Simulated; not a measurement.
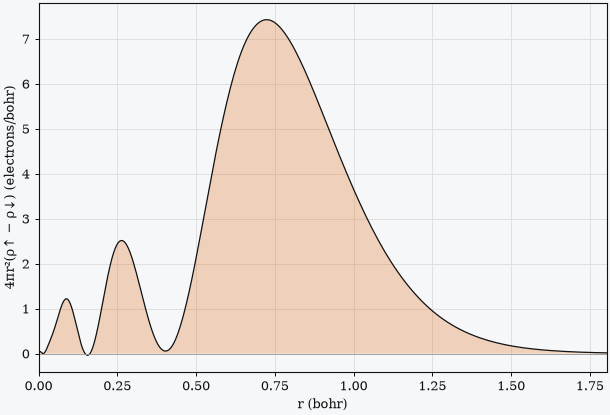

System: the Np¹⁹⁺ ion, configuration [Kr] 4d10 4f14 5s1.5 5p6 5d6.5 (5s: 1 up, 0.5 down, 5d: 5 up, 1.5 down). Level of theory: scalar-relativistic Kohn-Sham, TASK exchange with Perdew-Wang LDA correlation, spin-polarised, spherical densities, finite nucleus. Computed with the in-house radial solver.

The plot shows the radial spin density.

> What does the plot show?

The curve integrates to 4 unpaired electrons, held by 5s (+0.5) and 5d (+3.5). Its largest value, 7.43 electrons/bohr, lies near r = 0.73 bohr. Regions of the opposite sign are negligible.

Run time: the run behind this needed 0.33 s on one thread (processor not recorded).
